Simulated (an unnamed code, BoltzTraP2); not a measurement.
# Carriers in LaAs (invented, zincblende type)

Wanted: the gap, valleys, effective masses and constant-relaxation-time transport of LaAs (invented, zincblende type).

Method: DFT PBE, scalar-relativistic, plane waves, PAW, in the unnamed code.

### 1. Starting point

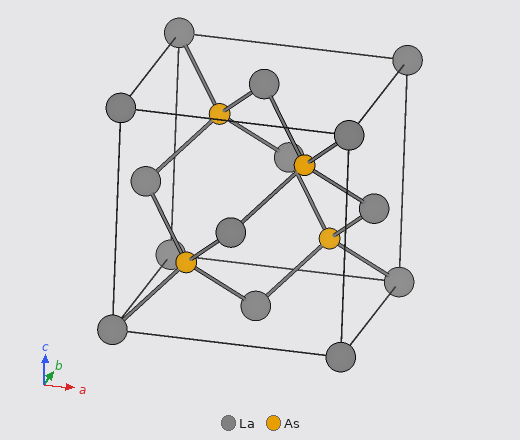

The cell as given, slightly off an axis (lanthanum grey, arsenic orange). This picture shows the conventional cell, with its axes. Bonds to atoms that aren't drawn are left out. Some periodic images of atoms are drawn too.

### 2. A first look on a coarse mesh

A coarse mesh with broad smearing shows cheaply whether there is a gap and how far the cell is from rest. The later settings follow from it.

input.yaml reads:

```yaml
crystal:
  lattice:
    - [0.0, 3.79896, 3.79896]
    - [3.79896, 0.0, 3.79896]
    - [3.79896, 3.79896, 0.0]
  atoms:
    - { symbol: La, position: [0.0, 0.0, 0.0] }
    - { symbol: As, position: [0.75, 0.75, 0.75] }
kpoints:
  mp_grid: { grid: [4, 4, 4] }
hamiltonian:
  xc: pbe
scf:
  occupations: { method: gaussian, width: 0.1 }
output:
  forces: true
  stress: true
  eigenvalues: true
```

Run with:

```bash
$ dft run input.yaml --threads 2 --pin off --max-ram 5120MiB --backend cpu --events-out ev --progress --plain --runs-dir out
```

Numbers of over 12 decimals in the logs are rounded to 6 here.

The program printed:

```text
Engine: dft, x86_64-unknown-linux-gnu
Pseudopotentials: kind: paw
Pseudopotential: La, paw, valence charge 11, recommended cutoff 420 eV (normal), La.paw
Pseudopotential: As, paw, valence charge 15, recommended cutoff 420 eV (normal), As.paw
Functional definition: PBE
  parameter kappa = 0.804
  parameter beta = 0.066725
  exchange = pbe_x(kappa = kappa, mu = beta*pi^2/3)
  correlation = pbe_c(beta = beta)
Crystal: 2 atoms, lattice volume = 109.654 Å³
Basis set: ecut = 420 eV, 2109 PW (Γ), exchange–correlation on 72×72×72 points (8 copies of the dense FFT grid, shifted against one another)
Bands: 17, of which v1, the nominal top of the filled ones, is band 13 counted from 1 (12 counted from 0)
Symmetry: 24 space group operations
Space group: F-43m (ITA 216), of the structure as read, at distance tolerance 4.8e-5 Å
k-points: 8 of 64 (time reversal used)
Non-local potential: La, projectors of the file, l = 0: 3, l = 1: 2, l = 2: 2, l = 3: 3
Non-local potential: As, projectors of the file, l = 0: 2, l = 1: 2, l = 2: 3, l = 3: 1
PAW form: soft (Blöchl's): semilocal exchange-correlation on the pseudo side does not see the compensation charge
PAW one-centre angular grid: La, 590 points (default); XC on 64 Gauss nodes
PAW one-centre angular grid: As, 590 points (default); XC on 64 Gauss nodes
Initial density: superposition of atomic densities (neutral atoms: chi_scale 0, normalization atom), corrected by the library's trained network
Initial wavefunctions: pseudopotential atomic-orbital guess
Functional: x = pbe(κ = 0.804, μ = 0.219515), c = pbe(β = 0.066725)
SCF iter   1: F=—  HF=-11107.497897 eV  |F-HF|=—  |Δ(HF+E_count)|=         —  Δρ=3.76e-3  dr2=2.65e-2  ethr=1.77e-3  ⟨swp⟩=4.0  Hψ=497  notcnv=0
preconditioner: auto → none  [insulator: Δε(μ)=1.274 eV  Ē_g=4.222 eV  σ=0.100 eV  W_gap=1.00  n_scr=14 (ndim 8)  ℏωp=10.0 eV  f_vac=0.155  D(μ)=0.00/eV (n_scr^D=0)  ε∞_Penn≈6.6]
SCF iter   2: F=—  HF=-11107.499075 eV  |F-HF|=—  |Δ(HF+E_count)|=   1.18e-3  Δρ=2.95e-3  dr2=2.75e-2  ethr=1.02e-4  ⟨swp⟩=2.8  Hψ=309  notcnv=0
SCF iter   3: F=—  HF=-11107.493199 eV  |F-HF|=—  |Δ(HF+E_count)|=   5.88e-3  Δρ=9.06e-4  dr2=5.11e-4  ethr=1.02e-4  ⟨swp⟩=2.1  Hψ=226  notcnv=0
SCF iter   4: F=—  HF=-11107.493854 eV  |F-HF|=—  |Δ(HF+E_count)|=   6.55e-4  Δρ=1.66e-4  dr2=2.63e-5  ethr=1.97e-6  ⟨swp⟩=2.5  Hψ=257  notcnv=0
SCF iter   5: F=—  HF=-11107.493881 eV  |F-HF|=—  |Δ(HF+E_count)|=   2.64e-5  Δρ=6.39e-5  dr2=3.57e-6  ethr=1.01e-7  ⟨swp⟩=2.0  Hψ=246  notcnv=0
SCF iter   6: F=-11107.493885 eV  HF=-11107.493885 eV  |F-HF|=1.80e-7  |Δ(HF+E_count)|=   4.55e-6  Δρ=8.94e-6  dr2=9.45e-8  ethr=3.85e-10  ⟨swp⟩=5.9  Hψ=795  notcnv=0
SCF 1 converged in 6 iterations: F = -11107.493885 eV  dr2 = 9.45e-8
  greatest PAW one-centre occupation: 0.999 electrons in one spin orbital (limit 2), on the As atom at site 1 (counted from 0), in its partial waves of l = 2
SCF converged after 6 iterations
Free energy (F): -11107.493885 eV
Harris-Foulkes:  -11107.493885 eV  (|F-HF|=1.80e-7)
Internal energy: -11107.493885 eV  (E = F + TS)
E sigma→0 (E₀):  -11107.493885 eV
Fermi energy:    3.966877 eV
--- Per-component energies (eV) ---
  E_band       = -432.798657
  E_kinetic    = 285.389383
  E_local      = -3106.004940  (includes V_loc(G=0)·N_el)
  E_nonlocal   = -574.279401
  E_hartree    = 1507.794452
  E_xc         = -213.820254
  E_vxc        = -220.374641  (∫ρ·V_xc dr)
  E_paw        = -7252.556224  (= ΣΔE_a)
  E_vpaw       = 166.873883  (= ΣTr[D̂ρ^β])
  E_aug_tail   = 0.000008  (compensation charges beyond the density's cutoff)
  E_ewald      = -1754.016909
  E_smearing   = -0.000000  (= −TS)
  E_closure    = 0.000000  (closes the sum)
  Σ components = -11107.493885   (vs F -11107.493885, Δ=0.00e0)
--- Forces (eV/Å), atoms counted from 1 ---
  atom   1  La     0.00000000    -0.00000000    -0.00000000
  atom   2  As     0.00000000    -0.00000000     0.00000000
  max |Σ_I F_I| component: 1.40e-16 eV/Å
--- Stress (GPa, compression-positive) ---
       -7.105360      -0.000000      -0.000000
       -0.000000      -7.105360       0.000000
       -0.000000       0.000000      -7.105360
  P = ⅓ Tr σ = -7.1054 GPa (-71.054 kbar)
--- Band table (eV; the first three rows and the last of 8) ---
  k-point 0: bands = [... 9 lower, -5.0848, 2.7635, 2.7635, 2.7635, 4.5504, 4.9675, 4.9675, 4.9675]
  k-point 1: bands = [... 9 lower, -4.9923, 2.4919, 2.8836, 2.8836, 4.8535, 4.9554, 4.9626, 4.9626]
  k-point 2: bands = [... 9 lower, -4.9025, 2.4987, 2.9883, 2.9883, 4.8994, 4.9400, 4.9464, 4.9464]
  k-point 7: bands = [... 9 lower, -4.8425, 2.6935, 2.7411, 3.3665, 4.8753, 4.9345, 4.9510, 4.9602]
```

Wall time 1.1 s (2 threads of Intel Xeon Platinum 8488C (Sapphire Rapids), shared host); peak memory 0.37 GiB; 1.9 s of CPU time.

In the SCF lines HF is the Harris–Foulkes energy and dr2 the Hartree energy of the density residual, in eV; the loop may stop once dr2 is under the threshold and the program's other checks hold. Hψ counts applications of the Hamiltonian.

A gap read on the k-mesh alone can miss the band edges.

This step gave:

```yaml
free_energy: -11107.4939 eV
pressure: -7.105 GPa
energy_per_atom: -5553.7469 eV
volume_per_atom: 54.83 Å³
vbm_k: 0.25, -0.5, -0.25
cbm_k: 0, 0, 0
gap_on_the_ground_state_mesh: 1.184 eV
direct_gap_on_the_ground_state_mesh: 1.509 eV
```

The cell starts stretched (-7.1 GPa), and the mesh shows a gap of 1.18 eV.

### 3. Relaxing the structure, k-mesh 6×6×6

Gaps and masses hang on the geometry, which is therefore relaxed at this level first.

input.yaml, the sections that differ from step 2:

```yaml
kpoints:
  mp_grid: { grid: [6, 6, 6] }
scf:
  occupations: { method: gaussian, width: 0.02 }
relax:
  adjacent_minimum: "off"
  f_tol: 0.005
  max_steps: 80
  cell: { stress_tol: 0.05 }
# crystal, hamiltonian, output: as in step 2
```

The program printed:

```text
[...]
Crystal: 2 atoms, lattice volume = 109.654 Å³
Basis set: ecut = 420 eV, 2109 PW (Γ), exchange–correlation on 72×72×72 points (8 copies of the dense FFT grid, shifted against one another)
Bands: 17, of which v1, the nominal top of the filled ones, is band 13 counted from 1 (12 counted from 0)
Symmetry: 24 space group operations
[...]
k-points: 16 of 216 (time reversal used)
[...]
SCF iter   1: F=—  HF=-11107.497829 eV  |F-HF|=—  |Δ(HF+E_count)|=         —  Δρ=3.76e-3  dr2=2.68e-2  ethr=1.77e-3  ⟨swp⟩=4.2  Hψ=1088  notcnv=0
[...]
SCF iter   7: F=-11107.493943 eV  HF=-11107.493943 eV  |F-HF|=4.11e-9  |Δ(HF+E_count)|=   1.99e-7  Δρ=5.31e-6  dr2=2.01e-8  ethr=3.85e-10  ⟨swp⟩=7.0  Hψ=1342  notcnv=0
SCF 1 converged in 7 iterations: F = -11107.493943 eV  dr2 = 2.01e-8
[...]
relax step   1: F+E_penalty+E_count = -11107.49394343 eV  Δ(F+E_penalty+E_count) = +0.000e0 eV  max|allowed force component| = 3.238e-17 eV/Å  Δτ_max = 0.0000 Å  P = -7.101 GPa  Ω = 109.654 Å³  (7 SCF iters, dr2 threshold 1.00e-7 eV, accepted)
Crystal: 2 atoms, lattice volume = 94.386 Å³
Basis set: ecut = 420 eV, 1837 PW (Γ), exchange–correlation on 72×72×72 points (8 copies of the dense FFT grid, shifted against one another)
[...]
iter 1 solved again at ethr=1.07e-4 eV; its pass at ethr=3.10e-3 eV (dr2=2.79e-2 eV) is discarded
[...]
SCF iter   7: F=-11108.099405 eV  HF=-11108.099405 eV  |F-HF|=4.36e-8  |Δ(HF+E_count)|=   2.18e-7  Δρ=5.47e-6  dr2=2.13e-8  ethr=6.38e-10  ⟨swp⟩=2.6  Hψ=1037  notcnv=0
SCF 2 converged in 7 iterations: F = -11108.099405 eV  dr2 = 2.13e-8
relax step   2: F+E_penalty+E_count = -11108.09940544 eV  Δ(F+E_penalty+E_count) = -6.055e-1 eV  max|allowed force component| = 4.568e-17 eV/Å  Δτ_max = 0.0000 Å  P = -5.253 GPa  Ω = 94.386 Å³  energy of the carried Pulay correction = +5.107e-4 eV  (7 SCF iters, dr2 threshold 2.00e-7 eV, accepted)
Crystal: 2 atoms, lattice volume = 80.606 Å³
Basis set: ecut = 420 eV, 1591 PW (Γ), exchange–correlation on 72×72×72 points (8 copies of the dense FFT grid, shifted against one another)
[...]
SCF iter   6: F=-11108.389762 eV  HF=-11108.389762 eV  |F-HF|=1.54e-8  |Δ(HF+E_count)|=   6.67e-6  Δρ=1.11e-5  dr2=9.96e-8  ethr=7.69e-10  ⟨swp⟩=5.6  Hψ=1456  notcnv=0
SCF 3 converged in 6 iterations: F = -11108.389762 eV  dr2 = 9.96e-8
relax step   3: F+E_penalty+E_count = -11108.38976167 eV  Δ(F+E_penalty+E_count) = -2.904e-1 eV  max|allowed force component| = 3.238e-17 eV/Å  Δτ_max = 0.0000 Å  P = -0.857 GPa  Ω = 80.606 Å³  energy of the carried Pulay correction = +1.042e-3 eV  (6 SCF iters, dr2 threshold 2.00e-7 eV, accepted)
[...]
relax step   4: F+E_penalty+E_count = -11108.39404893 eV  Δ(F+E_penalty+E_count) = -4.287e-3 eV  max|allowed force component| = 2.212e-17 eV/Å  Δτ_max = 0.0000 Å  P = +0.280 GPa  Ω = 78.379 Å³  energy of the carried Pulay correction = +1.136e-3 eV  (5 SCF iters, dr2 threshold 2.00e-7 eV, accepted)
[...]
relax step   5: F+E_penalty+E_count = -11108.39447560 eV  Δ(F+E_penalty+E_count) = -4.267e-4 eV  max|allowed force component| = 2.154e-17 eV/Å  Δτ_max = 0.0000 Å  P = -0.009 GPa  Ω = 78.916 Å³  energy of the carried Pulay correction = +1.113e-3 eV  (4 SCF iters, dr2 threshold 1.96e-7 eV, accepted)
[...]
SCF iter   7: F=-11108.393593 eV  HF=-11108.393593 eV  |F-HF|=3.64e-12  |Δ(HF+E_count)|=  8.37e-11  Δρ=2.69e-8  dr2=9.28e-13  ethr=1.00e-12  ⟨swp⟩=5.8  Hψ=1187  notcnv=0
SCF 6 converged in 7 iterations: F = -11108.393593 eV  dr2 = 9.28e-13
relax step   6: F+E_penalty+E_count = -11108.39359291 eV  Δ(F+E_penalty+E_count) = +8.827e-4 eV  max|allowed force component| = 1.503e-17 eV/Å  Δτ_max = 0.0000 Å  P = -0.012 GPa  Ω = 78.916 Å³  stress off target by 1.20e-2 GPa  SCF on the basis re-selected at this cell (its energy is not comparable with the rows above)  (7 SCF iters)
basis re-selected at this cell: Δ(F+E_penalty+E_count) = +8.827e-4 eV, ΔP = -0.003 GPa vs the last step (what re-selecting the basis moved, of the pressure what is left beyond the Pulay correction that the steps carried, after the strain that the cell walked since its last selection, with what the two solves' SCF thresholds leave and, on support functions, any second-order correction that the steps lacked; it is no m [...]
SCF converged after 7 iterations
Free energy (F): -11108.393593 eV
[...]
Internal energy: -11108.393593 eV  (E = F + TS)
E sigma→0 (E₀):  -11108.393593 eV
Fermi energy:    6.863976 eV
[...]
--- Stress (GPa, compression-positive) ---
       -0.012014      -0.000000      -0.000000
       -0.000000      -0.012014       0.000000
       -0.000000       0.000000      -0.012014
  P = ⅓ Tr σ = -0.0120 GPa (-0.120 kbar)
--- Band table (eV; the first three rows and the last of 16) ---
  k-point 0: bands = [... 9 lower, -2.8714, 4.9852, 4.9852, 4.9852, 7.6714, 8.6744, 8.6744, 8.6744]
  k-point 1: bands = [... 9 lower, -2.7427, 4.8057, 5.0903, 5.0903, 8.0887, 8.6098, 8.6098, 8.6577]
  k-point 2: bands = [... 9 lower, -2.5031, 4.8000, 5.2778, 5.2778, 8.3732, 8.5486, 8.5486, 8.6296]
  k-point 15: bands = [... 9 lower, -2.2244, 4.6606, 5.5708, 6.1288, 7.5991, 8.5229, 8.6020, 8.6793]
--- Relaxed structure (5 steps of the walk, 5 accepted, 1 SCFs on fresh bases) ---
  F+E_penalty+E_count = -11108.39359291 eV   max|allowed force component| = 1.503e-17 eV/Å   (the final SCF, on the basis selected at the relaxed cell)
  cell:  # Å, volume = 78.9158 Å³
    - [0, 3.404432, 3.404432]
    - [3.404432, 0, 3.404432]
    - [3.404432, 3.404432, 0]
  atoms:
    - { symbol: La, position: [0, 0, 0] }
    - { symbol: As, position: [0.750000, 0.750000, 0.750000] }
```

Wall time 24 s (2 threads); peak memory 0.46 GiB; 41 s of CPU time.

The steps of the relaxation:

| step | energy less that of the first step (eV) | largest force component (eV/Å) | pressure (GPa) | volume (Å³) |
| --- | --- | --- | --- | --- |
| 1 | 0.0000 | 0.0000 | -7.10 | 109.65 |
| 2 | -0.6055 | 0.0000 | -5.25 | 94.39 |
| 3 | -0.8958 | 0.0000 | -0.86 | 80.61 |
| 4 | -0.9001 | 0.0000 | 0.28 | 78.38 |
| 5 | -0.9005 | 0.0000 | -0.01 | 78.92 |
| 6* | -0.8997 | 0.0000 | -0.01 | 78.92 |

Relaxation steps marked * repeat the geometry before them on a plane-wave basis chosen anew for their cell, so energy and pressure can jump there.

The run keeps the 24 symmetry operations that it works with, so distortions that break them were not tested.

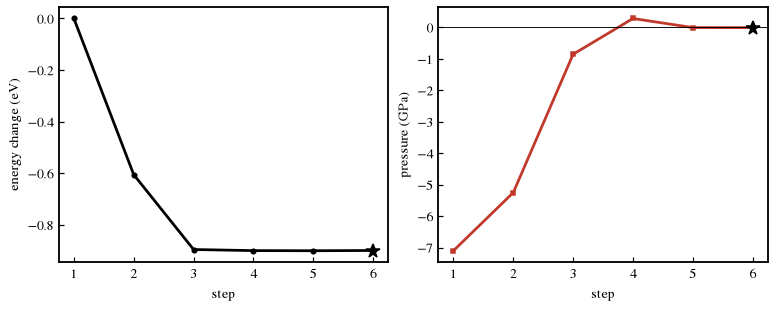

Energy and pressure along the relaxation. Stars mark steps on a basis chosen anew.

| conventional cell, symmetrised | before | after | change |
| --- | --- | --- | --- |
| a (Å) | 7.598 | 6.809 | -10.4 % |
| b (Å) | 7.598 | 6.809 | -10.4 % |
| c (Å) | 7.598 | 6.809 | -10.4 % |
| volume (Å³/atom) | 54.83 | 39.46 | -28.0 % |

Final coordinates:

```
La As
1.0
     0.00000    3.40443    3.40443
     3.40443    0.00000    3.40443
     3.40443    3.40443    0.00000
La As
1 1
Direct
  0.00000 0.00000 0.00000
  0.75000 0.75000 0.75000
```

Numbers from this step:

```
free energy                         : -11108.3936 eV
pressure                            : -0.01201 GPa
energy per atom                     : -5554.1968 eV
volume per atom                     : 39.46 Å³
VBM k                               : 0.1667, -0.5, -0.3333
CBM k                               : 0.1667, -0.5, -0.3333
gap on the ground-state mesh        : 1.470 eV
direct gap on the ground-state mesh : 1.470 eV
```

The relaxation ends with a pressure of -0.01 GPa.

### 4. Relaxing the structure, k-mesh 8×8×8

This relaxation starts from the cell in which the run before ended, with a plane-wave basis chosen for that cell.

input.yaml, the sections that differ from step 3:

```yaml
crystal:
  lattice:
    - [0.0, 3.4044323186, 3.4044323186]
    - [3.4044323186, 0.0, 3.4044323186]
    - [3.4044323186, 3.4044323186, 0.0]
  atoms:
    - { symbol: La, position: [0.0, 0.0, 0.0] }
    - { symbol: As, position: [0.75, 0.75, 0.75] }
kpoints:
  mp_grid: { grid: [8, 8, 8] }
output:
  forces: true
  stress: true
  eigenvalues: true
  write_density: true
  write_potential: true
  elf: true
  volumetric_format: npy
# hamiltonian, scf, relax: as in step 3
```

The program printed:

```text
[...]
Crystal: 2 atoms, lattice volume = 78.916 Å³
Basis set: ecut = 420 eV, 1471 PW (Γ), exchange–correlation on 72×72×72 points (8 copies of the dense FFT grid, shifted against one another)
Bands: 17, of which v1, the nominal top of the filled ones, is band 13 counted from 1 (12 counted from 0)
Symmetry: 24 space group operations
[...]
k-points: 29 of 512 (time reversal used)
[...]
k-point 28: bands = [... 9 lower, -2.2228, 5.0170, 5.1609, 6.1338, 7.5807, 8.5253, 8.5995, 8.6721]
--- Relaxed structure (1 steps of the walk, 1 accepted, 1 SCFs on fresh bases) ---
[...]
cell:  # Å, volume = 78.9158 Å³
    - [0.0, 3.4044323186, 3.4044323186]
    - [3.4044323186, 0.0, 3.4044323186]
    - [3.4044323186, 3.4044323186, 0.0]
  atoms:
    - { symbol: La, position: [0.0, 0.0, 0.0] }
    - { symbol: As, position: [0.75, 0.75, 0.75] }
[key lines of the parts left out:]
SCF converged after 5 iterations
Free energy (F): -11108.393418 eV
Fermi energy:    6.857252 eV
P = ⅓ Tr σ = -0.0090 GPa (-0.090 kbar)
```

The job ended after 6.2 s (2 threads; peak memory 0.47 GiB).

Little changed from the start: no atom moved by 0.005 Å and no cell edge by 0.1 %.

This step gave:

```yaml
free_energy: -11108.3934 eV
pressure: -0.009008 GPa
energy_per_atom: -5554.1967 eV
vbm_k: 0.25, -0.5, -0.25
cbm_k: 0.25, -0.5, -0.25
gap_on_the_ground_state_mesh: 1.447 eV
direct_gap_on_the_ground_state_mesh: 1.447 eV
```

Between step 3 and this run (k-mesh 8×8×8) the value for the gap on the ground-state mesh moves from 1.47 eV to 1.45 eV.

### 5. Tight relaxation

The runs that follow take small differences, which need a base closer to rest than an ordinary relaxation gives.

input.yaml, the sections that differ from step 4:

```yaml
scf:
  occupations: { method: fixed }
output:
  forces: true
  stress: true
  eigenvalues: true
relax:
  adjacent_minimum: "off"
  f_tol: 0.001
  max_steps: 60
  cell: { stress_tol: 0.01 }
# crystal, kpoints, hamiltonian: as in step 4
```

The program printed:

```text
[...]
Crystal: 2 atoms, lattice volume = 78.916 Å³
Basis set: ecut = 420 eV, 1471 PW (Γ), exchange–correlation on 72×72×72 points (8 copies of the dense FFT grid, shifted against one another)
Bands: 17, of which v1, the nominal top of the filled ones, is band 13 counted from 1 (12 counted from 0)
Symmetry: 24 space group operations
[...]
k-points: 29 of 512 (time reversal used)
[...]
k-point 28: bands = [... 9 lower, -2.2228, 5.0170, 5.1609, 6.1338, 7.5807, 8.5253, 8.5995, 8.6721]
--- Relaxed structure (1 steps of the walk, 1 accepted, 1 SCFs on fresh bases) ---
[...]
cell:  # Å, volume = 78.9158 Å³
    - [0.0, 3.4044323186, 3.4044323186]
    - [3.4044323186, 0.0, 3.4044323186]
    - [3.4044323186, 3.4044323186, 0.0]
  atoms:
    - { symbol: La, position: [0.0, 0.0, 0.0] }
    - { symbol: As, position: [0.75, 0.75, 0.75] }
[key lines of the parts left out:]
SCF converged after 6 iterations
Free energy (F): -11108.393418 eV
Fermi energy:    6.133824 eV
P = ⅓ Tr σ = -0.0090 GPa (-0.090 kbar)
```

Wall time 5 s (2 threads); peak memory 0.46 GiB.

Little changed from the start: no atom moved by 0.005 Å and no cell edge by 0.1 %.

Numbers from this step:

| Property | Result |
| --- | --- |
| pressure | -0.009011 GPa |

(Continued in part 2 of 3.)

[Launcher and loader lines and one remark on files are left out of these logs.]

[Logs are printed without paths, hosts, clocks, repeated set-up lines and the standing remarks that a program may print on its own settings, such as how far it seeks lower states.]

[Hosts, paths, dates, database ids (printed as entryN), source tags and the programs' standing remarks are cut or masked in the printed files.]
